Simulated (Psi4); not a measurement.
**C5H4O2 (Pyranone): wB97X/def2-SVP**

Aim: the vertical singlet–triplet gap of C5H4O2 (Pyranone) at wB97X/def2-SVP, from 2 runs. 

The results are computed with Psi4 1.11.

## 1. The structure to begin with

C5H4O2 has 11 atoms, charge 0, and is taken as a singlet. As SMILES, `O=c1ccocc1`. The shape is that of a PBE0-D4/def2-TZVP optimisation.

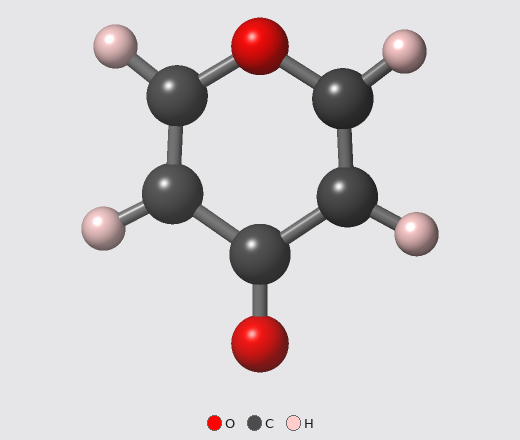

Viewed from a chosen angle; oxygen red, carbon dark grey, hydrogen pink.

## 2. The energy at wB97X/def2-SVP

c5h4o2.xyz

```xyz
11
C5H4O2
O      0.368290    -2.405260    -0.429530
C      0.186680    -1.219280    -0.217740
C     -0.411980    -0.697700     1.007220
C     -0.586430     0.616770     1.183530
O     -0.236930     1.547640     0.276390
C      0.320100     1.122810    -0.872880
C      0.543900    -0.164110    -1.161140
H     -0.716800    -1.391090     1.780000
H     -1.022260     1.071150     2.063720
H      0.559130     1.953880    -1.523490
H      0.996320    -0.434820    -2.106090
```

run_ase.py

```python
import numpy as np
from ase.calculators.psi4 import Psi4
from ase.io import read

atoms = read('c5h4o2.xyz')
calc = Psi4(atoms=atoms, method='wb97x', basis='def2-SVP', memory='1600MB', num_threads=1, charge=0, multiplicity=1, label='c5h4o2', reference='rks')
calc.psi4.set_options({'puream': True, 'e_convergence': 1e-09, 'd_convergence': 1e-08, 'scf_type': 'pk', 'dft_radial_points': 99, 'dft_spherical_points': 590})
atoms.calc = calc

print(f'energy: {atoms.get_potential_energy():.6f} eV')
```

Command:

```bash
$ python run_ase.py
```

c5h4o2.dat:

```text
[...]
  Running in c1 symmetry.
[...]
  Nuclear repulsion =  275.775054809215078
[...]
  Multiplicity = 1
[...]
  Nalpha       = 25
  Nbeta        = 25
[...]
    Number of basis functions: 118
[...]
   @RKS iter   1:  -342.81036885208005   -3.16901e-01   5.36794e-03 DIIS/ADIIS
[...]
   @RKS iter  13:  -343.00801327046327   -1.10845e-11   5.66639e-09 DIIS
[...]
    Orbital Energies [Eh]
    ---------------------
    Doubly Occupied:
       1A    -19.301193     2A    -19.168174     3A    -10.367253
       4A    -10.367251     5A    -10.354721     6A    -10.286213
       7A    -10.286207     8A     -1.262957     9A     -1.138773
      10A     -0.940609    11A     -0.938825    12A     -0.805290
      13A     -0.752963    14A     -0.666876    15A     -0.653390
      16A     -0.604496    17A     -0.601958    18A     -0.581768
      19A     -0.531912    20A     -0.507333    21A     -0.506172
      22A     -0.487251    23A     -0.406796    24A     -0.350263
      25A     -0.347993
[...]
  @RKS Final Energy:  -343.00801327046327
   => Energetics <=
    Nuclear Repulsion Energy =            275.7750548092150780
    One-Electron Energy =               -1011.7136590116184607
    Two-Electron Energy =                 425.0728445668666495
    DFT Exchange-Correlation Energy =     -32.1422536349264476
    Empirical Dispersion Energy =           0.0000000000000000
    VV10 Nonlocal Energy =                  0.0000000000000000
    Total Energy =                       -343.0080132704632661
[...]
 Multipole Moments:
 ------------------------------------------------------------------------------------
     Multipole            Electronic (a.u.)      Nuclear  (a.u.)        Total (a.u.)
 ------------------------------------------------------------------------------------
 L = 1.  Multiply by 2.5417464519 to convert [e a0] to [Debye]
 Dipole X            :          0.0472359           -0.2710741           -0.2238382
 Dipole Y            :         -0.3083660            1.7702336            1.4618676
 Dipole Z            :         -0.0550743            0.3161317            0.2610573
 Magnitude           :                                                    1.5017694
[...]
```

On the terminal:

```text
energy: -9333.723459 eV
```

Run time: 57 s. Hardware: 1 thread of Intel Xeon Platinum 8259CL at 2.50GHz (Skylake/Cascade Lake), shared host; peak memory 0.93 GiB.

## 3. The triplet: energy and forces at U-wB97X/def2-SVP

calc.py

```python
import psi4

psi4.set_memory('1600 MB')
psi4.set_num_threads(1)
psi4.core.set_output_file('psi4.out', False)

mol = psi4.geometry("""
0 3
O
C 1 1.218354
C 2 1.459783 1 123.69736
C 3 1.337666 2 121.01008 1 179.99749
O 4 1.345947 3 123.84302 2 0.0007
C 5 1.345951 4 117.68827 3 0.00118
C 6 1.337663 5 123.84225 4 -0.00114
H 3 1.082078 4 119.92169 5 179.99948
H 4 1.082194 3 124.91157 8 -0.00094
H 6 1.082177 7 124.91204 2 179.99765
H 7 1.082081 6 119.92211 10 -0.00052
symmetry c1
no_reorient
no_com
""")

options = {'basis': 'def2-SVP', 'reference': 'uks', 'puream': True, 'e_convergence': 1e-09, 'd_convergence': 1e-08, 'scf_type': 'pk', 'dft_radial_points': 99, 'dft_spherical_points': 590, 'maxiter': 100}
psi4.set_options(options)

result, w = psi4.gradient("wb97x", return_wfn=True)
psi4.oeprop(w, "WIBERG_LOWDIN_INDICES", "MAYER_INDICES", "LOWDIN_CHARGES", title="WB97X")
print('gradient / Eh bohr^-1')
print(result.np.round(6))
print(f'energy = {w.energy():.10f} Eh')
```

Command:

```bash
$ python calc.py
```

psi4.out, cut to the lines that bear on the results:

```text
[...]
  Running in c1 symmetry.
[...]
  Nuclear repulsion =  275.775017597335648
[...]
  Multiplicity = 3
[...]
  Nalpha       = 26
  Nbeta        = 24
[...]
    Number of basis functions: 118
[...]
   @UKS iter   1:  -342.73310270154673   -2.39637e-01   4.02714e-03 ADIIS/DIIS
[...]
   @UKS iter  18:  -342.87367238999514   -3.35376e-12   3.90562e-09 DIIS
[...]
   @S^2 Observed:                2.046664011E+00
[...]
  @UKS Final Energy:  -342.87367238999514
   => Energetics <=
    Nuclear Repulsion Energy =            275.7750175973356477
    One-Electron Energy =               -1011.5161258975858800
    Two-Electron Energy =                 425.0150967319189022
    DFT Exchange-Correlation Energy =     -32.1476608216637487
    Empirical Dispersion Energy =           0.0000000000000000
    VV10 Nonlocal Energy =                  0.0000000000000000
    Total Energy =                       -342.8736723899951357
[...]
 Multipole Moments:
[...]
  -Total Gradient:
     Atom            X                  Y                   Z
    ------   -----------------  -----------------  -----------------
       1        0.000000799209    -0.000000136162     0.118797605652
       2        0.000000920541    -0.000002783963    -0.136911081327
       3       -0.000001097201    -0.008716289516     0.024423133984
       4        0.000000875251     0.010163853329    -0.005978809948
       5       -0.000001196756    -0.000002985881    -0.022955897843
       6       -0.000000722955    -0.010148893246    -0.005971693624
       7       -0.000001427851     0.008715517091     0.024429272834
       8        0.000000338779     0.005904025122     0.002952454675
       9        0.000000099318     0.006763885178    -0.000885288591
      10        0.000000975646    -0.006773672841    -0.000892874826
      11        0.000000439061    -0.005902513140     0.002950824229
[...]
```

The script printed:

```text
gradient / Eh bohr^-1
[[ 1.00000e-06 -0.00000e+00  1.18798e-01]
 [ 1.00000e-06 -3.00000e-06 -1.36911e-01]
 [-1.00000e-06 -8.71600e-03  2.44230e-02]
 [ 1.00000e-06  1.01640e-02 -5.97900e-03]
 [-1.00000e-06 -3.00000e-06 -2.29560e-02]
 [-1.00000e-06 -1.01490e-02 -5.97200e-03]
 [-1.00000e-06  8.71600e-03  2.44290e-02]
 [ 0.00000e+00  5.90400e-03  2.95200e-03]
 [ 0.00000e+00  6.76400e-03 -8.85000e-04]
 [ 1.00000e-06 -6.77400e-03 -8.93000e-04]
 [ 0.00000e+00 -5.90300e-03  2.95100e-03]]
energy = -342.8736723900 Eh
```

Run time: 2.3 min. Hardware: 1 thread of Intel Xeon Platinum 8259CL at 2.50GHz (Skylake/Cascade Lake), shared host; peak memory 0.92 GiB.

## 4. Results

At wB97X/def2-SVP:

| quantity | value |
| --- | --- |
| singlet: total energy | -343.00801 Eh |
| singlet: dipole moment | 3.82 D |
| singlet: HOMO energy | -9.47 eV |
| singlet: LUMO energy | 1.11 eV |
| singlet: HOMO–LUMO gap | 10.58 eV |
| triplet: total energy | -342.87367 Eh |
| triplet: dipole moment | 0.60 D |
| triplet: HOMO energy (highest over α and β) | -5.53 eV |
| triplet: LUMO energy (lowest over α and β) | -2.30 eV |
| triplet: ⟨S²⟩ | 2.047 |
| triplet: largest force on an atom | 7.040 eV/Å |
| vertical energy of the triplet above the singlet | 3.656 eV |

At this shape the triplet lies 3.66 eV (353 kJ/mol) above the singlet.
